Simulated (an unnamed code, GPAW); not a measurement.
# Geometry or basis: what sets the conductance of C2 in line between two Al chains, part 2 of 4

How well does C2 in line between two Al chains conduct once its atoms have relaxed, and how much do cheaper levels lose?

GPAW 26.7.0 and the unnamed code; unnamed-code plane waves; relaxation of the junction with the lead ends held; PAW set soft_1 (the session's first sound run).

So far. Step 2 (Relaxation): The relaxation lowered the energy of the cell by 0.840 eV.

## Step 3: Plane waves, PBE

Plane waves give the reference curve, free of the bias of atom-centred orbitals.

This step: unnamed-code plane waves; Landauer transmission by layers, zero bias; PAW set soft_1 (unnamed code).

File input.yaml:

```yaml
crystal:
  lattice:
    - [9.0, 0.0, 0.0]
    - [0.0, 9.0, 0.0]
    - [0.0, 0.0, 35.9508]
  atoms:
    - { symbol: Al, position: [0.5, 0.5, 0.0333789512] }
    - { symbol: Al, position: [0.5, 0.5, 0.1001368537] }
    - { symbol: Al, position: [0.5, 0.5, 0.1668947562] }
    - { symbol: Al, position: [0.5, 0.5, 0.2336526586] }
    - { symbol: Al, position: [0.5, 0.5, 0.3004105611] }
    - { symbol: Al, position: [0.4112703389, 0.4106823423, 0.3654975221] }
    - { symbol: Al, position: [0.5182316176, 0.5071097403, 0.4292114748] }
    - { symbol: C, position: [0.4955851072, 0.4837178136, 0.4826572495] }
    - { symbol: C, position: [0.5003795586, 0.4832648312, 0.517403811] }
    - { symbol: Al, position: [0.4829716141, 0.5104504811, 0.5708691014] }
    - { symbol: Al, position: [0.5685276163, 0.3939724742, 0.6345294464] }
    - { symbol: Al, position: [0.5, 0.5, 0.6995894389] }
    - { symbol: Al, position: [0.5, 0.5, 0.7663473414] }
    - { symbol: Al, position: [0.5, 0.5, 0.8331052438] }
    - { symbol: Al, position: [0.5, 0.5, 0.8998631463] }
    - { symbol: Al, position: [0.5, 0.5, 0.9666210488] }
kpoints:
  mp_grid: { grid: [1, 1, 2] }
hamiltonian:
  xc: pbe
  pseudopotentials: { kind: paw, paw: { folder: soft_1 } }
scf:
  occupations: { method: fermi_dirac, width: 0.1 }
output:
  transmission:
    leads: [[0, 1]]
    e_range: [-2, 2]
    de: 0.025
    kmesh: [1, 1]
    reduced_basis: true
  write_potential: true
  write_density: true
  volumetric_format: npy
```

Launch:

```console
> dft run input.yaml --threads 4 --pin off --max-ram 8192MiB --backend cpu --events-out ev --progress --plain --runs-dir out
```

Numbers of over 12 decimals in the logs are rounded to 6 here.

The log of the run:

```text
[...]
Crystal: 16 atoms, lattice volume = 2912.015 Å³
Basis set: ecut = 420 eV, 56869 PW (Γ)
Bands: 41, of which v1, the nominal top of the filled ones, is band 25 counted from 1 (24 counted from 0)
Symmetry: 1 space group operations
[...]
k-points: 2
[...]
SCF iter   1: F=—  HF=-8005.754388 eV  |F-HF|=—  |Δ(HF+E_count)|=         —  Δρ=2.43e-2  dr2=5.41e1  ethr=3.10e-3  ⟨swp⟩=7.0  Hψ=450  notcnv=0
[...]
SCF iter  12: F=-7998.766581 eV  HF=-7998.766581 eV  |F-HF|=2.52e-8  |Δ(HF+E_count)|=   3.64e-8  Δρ=5.80e-7  dr2=4.53e-8  ethr=2.00e-10  ⟨swp⟩=11.5  Hψ=365  notcnv=0
SCF 1 converged in 12 iterations: F = -7998.766581 eV  dr2 = 4.53e-8
[...]
transmission: 45 of 270 steps passed
transmission: 90 of 270 steps passed
[...]
transmission: 270 of 270 steps passed
WARN: The output density's exchange-correlation potential varies sharply where the density is thin. Do not read a vacuum level from v_tot or v_xc, or from such a field of the output density. On a cell that repeats whose density bears no net charge and no dipole along the vacuum's axis use v_es (v_loc + v_h of the components); under efield.dipole_correction with no amplitude use v_es + v_field, which holds any externa [...]
SCF converged after 12 iterations
Free energy (F): -7998.766581 eV
[...]
Internal energy: -7998.137632 eV  (E = F + TS)
E sigma→0 (E₀):  -7998.452106 eV
Entropy (-TS):   -0.628949 eV (-39.309 meV/atom)
Fermi energy:    -3.031342 eV
[...]
--- Band table (eV) ---
  k-point 0: bands = [... 21 lower, -3.3745, -3.2328, -3.2264, -3.0766, -3.0611, -2.7739, -2.7481, -2.6107, ... 12 higher]
  k-point 1: bands = [... 21 lower, -3.3709, -3.2531, -3.2422, -3.0338, -3.0182, -2.8536, -2.8416, -2.4707, ... 12 higher]
--- Transmission ---
  basis      : 717 plane waves across, 45 finite elements along
  points     : 1, standing for a mesh of 1 x 1
  filling    : by the input's occupations and mesh, since the crystals that have channels conduct as metals do. If one of these is a semiconductor, that mesh has misplaced its level
  energies   : 161 from -2.000000 to 2.000000 eV about the Fermi level, 0.025000 eV apart; the leads are filled to 0.000000 eV, and channels, transmission and decay are at 0.000000 eV
  crystal 0  : Al1, at the sites [0, 1], period 2.4000 Å, over 24.00 Å; its Hamiltonian steps by up to 1.7 meV
    offset         : up to 0.0000 Å between an atom of the period and one for which it stands
    filled         : 15.0 meV over the level at which it is neutral
    channels       : 2.000000e0 a spin
    conductance    : 1.9131e14 S/m² at 300 K; may be off by some 0.0 % by where its bands' edges are placed, 0.0 % from the distance to neutral
  junction   : crystal 0 to crystal 0, 0.70 to 34.25 Å
    transmission   : 2.234291e-1 a spin
    error estimate : 6.750329e-5 a spin from the reduction of the transverse basis, at the most 1.067346e-3 at 0.875000 eV
    conductance    : 2.1675e13 S/m² at 300 K (2.1673e13 on every other energy)
    error estimate : 0.0 % from the energy spacing and 0.0 % from band edges of the leads and from resonances (wavevectors taken as independent; lower de), 0.1 % from the reduction of the transverse basis, 1.5 % from the steps of its leads' Hamiltonians or their offsets (lay more layers), 6.2 % from the distance to neutral
    resistance     : 4.0910e-2 Ω µm² beyond half of each lead's own
```

Wall time 34 s (4 threads of Arm Neoverse V2, shared host); peak memory 2.2 GiB.

Numbers from this step:

```
free energy                                             : -7998.7666 eV
lead level                                              : 0 eV from the Fermi level
transmission at the Fermi level (one spin)              : 0.2234
open channels of the lead at the Fermi level (one spin) : 2
step of the potential along the lead                    : 1.7 meV
offset of the lead                                      : 0 Å
filling of the lead less its bulk value, in size        : 15 meV
conductance                                             : 0.2266 G₀
```

One spin. The transmission, zone mean by energy, zero at the Fermi level:

| energy (eV) | transmission, zone mean |
| --- | --- |
| -2.0000 | 0.255 |
| -1.7500 | 0.292 |
| -1.5000 | 0.123 |
| -1.2500 | 2.4e-4 |
| -1.0000 | 0 |
| -0.7500 | 0 |
| -0.5000 | 0 |
| -0.2500 | 0.0495 |
| 0.0000 | 0.223 |
| 0.2500 | 0.578 |
| 0.5000 | 0.964 |
| 0.7500 | 1.26 |
| 1.0000 | 1.71 |
| 1.2500 | 1.78 |
| 1.5000 | 1.69 |
| 1.7500 | 1.49 |
| 2.0000 | 1.36 |

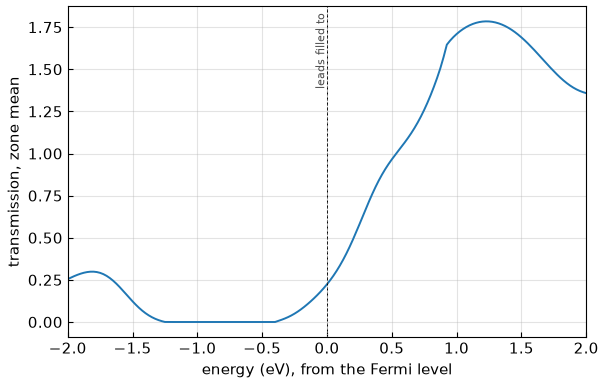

Transmission, zone mean, plotted against energy.

One spin. Open channels, zone mean against energy, zero at the Fermi level:

| energy (eV) | open channels, zone mean |
| --- | --- |
| -2.000 | 1 |
| -1.500 | 1 |
| -1.000 | 0 |
| -0.500 | 0 |
| 0.000 | 2 |
| 0.500 | 2 |
| 1.000 | 3 |
| 1.500 | 3 |
| 2.000 | 3 |

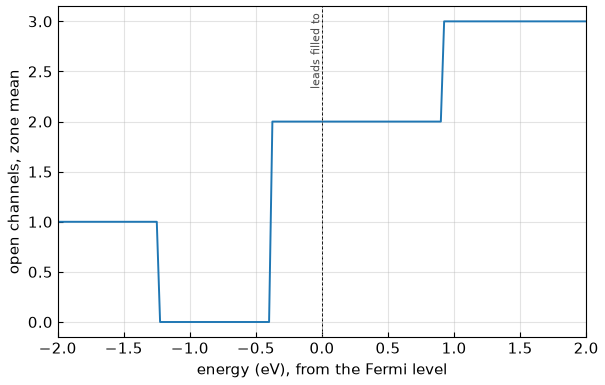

Open channels, zone mean, plotted against energy.

Crystal 0, spin -, k parallel (0, 0); distinct values, listed up to 1.5 1/Å. The Im kz of the slowest decaying states by energy, zero at the Fermi level:

| energy (eV) | decay 1 (Å⁻¹) | decay 2 (Å⁻¹) | decay 3 (Å⁻¹) | decay 4 (Å⁻¹) |
| --- | --- | --- | --- | --- |
| -2.0000 | 0.671 | 0.672 | 1.15 | 1.26 |
| -1.7500 | 0.617 | 0.617 | 1.12 | 1.23 |
| -1.5000 | 0.557 | 0.557 | 1.09 | 1.21 |
| -1.2500 | 0.490 | 0.490 | 1.06 | 1.18 |
| -1.0000 | 0.0792 | 0.412 | 0.412 | 1.03 |
| -0.7500 | 0.104 | 0.315 | 0.315 | 0.998 |
| -0.5000 | 0.116 | 0.170 | 0.170 | 0.964 |
| -0.2500 | 0.121 | 0.930 | 1.06 | 1.15 |
| 0.0000 | 0.119 | 0.894 | 1.03 | 1.12 |
| 0.2500 | 0.110 | 0.856 | 0.999 | 1.09 |
| 0.5000 | 0.0930 | 0.817 | 0.966 | 1.06 |
| 0.7500 | 0.0621 | 0.776 | 0.931 | 1.03 |
| 1.0000 | 0.732 | 0.895 | 0.994 | 1.08 |
| 1.2500 | 0.685 | 0.858 | 0.960 | 1.05 |
| 1.5000 | 0.635 | 0.819 | 0.925 | 1.02 |
| 1.7500 | 0.581 | 0.778 | 0.889 | 0.984 |
| 2.0000 | 0.521 | 0.734 | 0.851 | 0.950 |

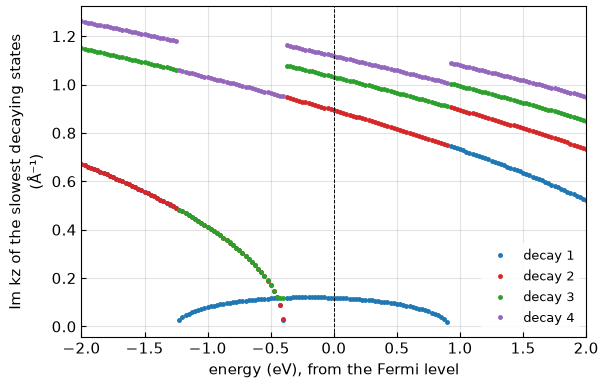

Im kz of the slowest decaying states, plotted against energy.

Crystal 0, spin -, k parallel (0, 0). Re kz of states that move upwards against energy, zero at the Fermi level:

| energy (eV) | channel 1 (Å⁻¹) | channel 2 (Å⁻¹) | channel 3 (Å⁻¹) |
| --- | --- | --- | --- |
| -2.000 | 1.13 | - | - |
| -1.500 | 1.22 | - | - |
| -1.000 | - | - | - |
| -0.500 | - | - | - |
| 0.000 | 0.334 | 0.334 | - |
| 0.500 | 0.502 | 0.503 | - |
| 1.000 | -1.26 | 0.627 | 0.627 |
| 1.500 | -1.17 | 0.731 | 0.731 |
| 2.000 | -1.11 | 0.822 | 0.822 |

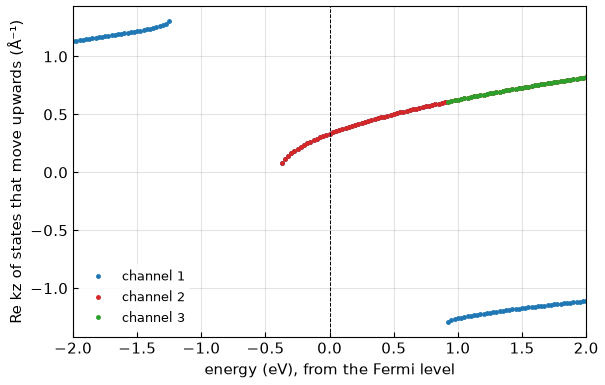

Re kz of states that move upwards, plotted against energy.

The electrostatic potential energy of an electron (with the applied field's), less the Fermi level, planar mean oscillates, so the rows of the table below give means over windows of 2.37 Å about each position, cut where the curve ends. Its first 14 maxima inside the range that stand out by 2 % of the span (Å: eV): 1.2: 3.19, 2.4: 3.82, 3.6: 3.18, 4.7: 3.82, 6.1: 3.19, 7.2: 3.82, 8.4: 3.16, 9.6: 3.74, 10.8: 3.08, 12.0: 3.66, 13.2: 3.11, 14.2: 3.55, 16.6: 3.69, 18.0: 3.80. Its first 14 minima: 0.9: 3.16, 1.5: 3.16, 3.3: 3.16, 3.8: 3.16, 5.8: 3.16, 6.2: 3.17, 8.1: 3.14, 8.7: 3.13, 10.5: 3.04, 11.1: 3.05, 12.9: 3.08, 13.5: 3.05, 15.7: 2.87, 17.3: 3.18.

Electrostatic potential energy of an electron (with the applied field's), less the Fermi level, planar mean against z; means over each step:

| z (Å) | electrostatic potential energy of an electron (with the applied field's), less the Fermi level, planar mean (eV) |
| --- | --- |
| 1.19 | 3.41 |
| 3.56 | 3.40 |
| 5.93 | 3.41 |
| 8.29 | 3.38 |
| 10.67 | 3.29 |
| 13.04 | 3.28 |
| 15.41 | 3.16 |
| 17.77 | 3.45 |
| 20.14 | 3.18 |
| 22.52 | 3.25 |
| 24.89 | 3.28 |
| 27.25 | 3.36 |
| 29.62 | 3.41 |
| 32.00 | 3.41 |
| 34.37 | 3.41 |

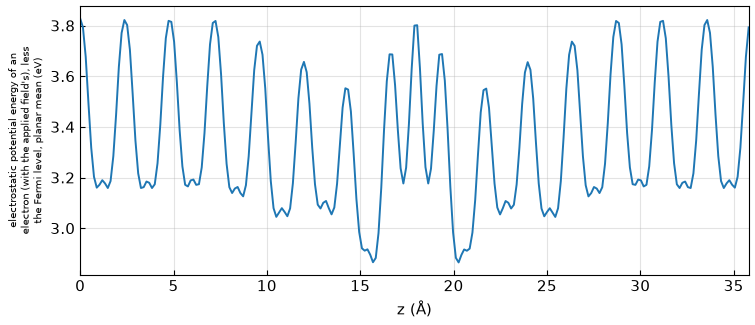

Electrostatic potential energy of an electron (with the applied field's), less the Fermi level, planar mean, plotted against z.

The valence density, planar mean oscillates, so the rows of the table below give means over windows of 2.44 Å about each position, cut where the curve ends. Its maxima inside the range that stand out by 2 % of the span (Å: e/Å³): 2.4: 0.0176, 4.7: 0.0176, 7.1: 0.0177, 9.3: 0.0175, 11.8: 0.0175, 14.5: 0.0185, 17.9: 0.0430, 21.5: 0.0185, 24.1: 0.0176, 26.6: 0.0175, 28.8: 0.0177, 31.2: 0.0176, 33.6: 0.0176. Its minima: 1.2: 0.0126, 3.6: 0.0126, 5.9: 0.0127, 8.4: 0.0128, 10.7: 0.0128, 13.2: 0.0141, 15.7: 0.0108, 20.3: 0.0108, 22.8: 0.0141, 25.3: 0.0128, 27.5: 0.0128, 30.0: 0.0127, 32.4: 0.0126, 34.8: 0.0126.

Table of valence density, planar mean by z; means over each step:

| z (Å) | valence density, planar mean (e/Å³) |
| --- | --- |
| 1.22 | 0.0155 |
| 3.66 | 0.0155 |
| 6.10 | 0.0155 |
| 8.54 | 0.0155 |
| 10.98 | 0.0155 |
| 13.42 | 0.0164 |
| 15.86 | 0.0177 |
| 18.30 | 0.0372 |
| 20.74 | 0.0151 |
| 23.18 | 0.0162 |
| 25.62 | 0.0155 |
| 28.06 | 0.0156 |
| 30.50 | 0.0155 |
| 32.94 | 0.0154 |
| 35.38 | 0.0146 |

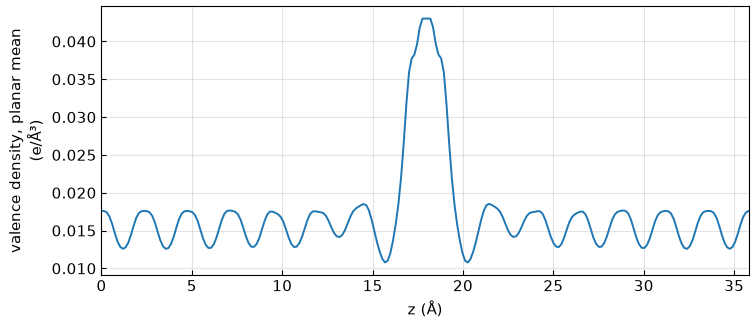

Valence density, planar mean, plotted against z.

The largest of the program's own error estimates on the conductance is 6.2 %. T at the Fermi level is 0.223 of 2 open channels a spin.

(Continued in part 3 of 4.)

[Logs are printed without paths, hosts, clocks, repeated set-up lines and the standing remarks that a program may print on its own settings, such as how far it seeks lower states.]

[Hosts, paths, dates, database ids (printed as entryN), source tags and the programs' standing remarks are cut or masked in the printed files.]
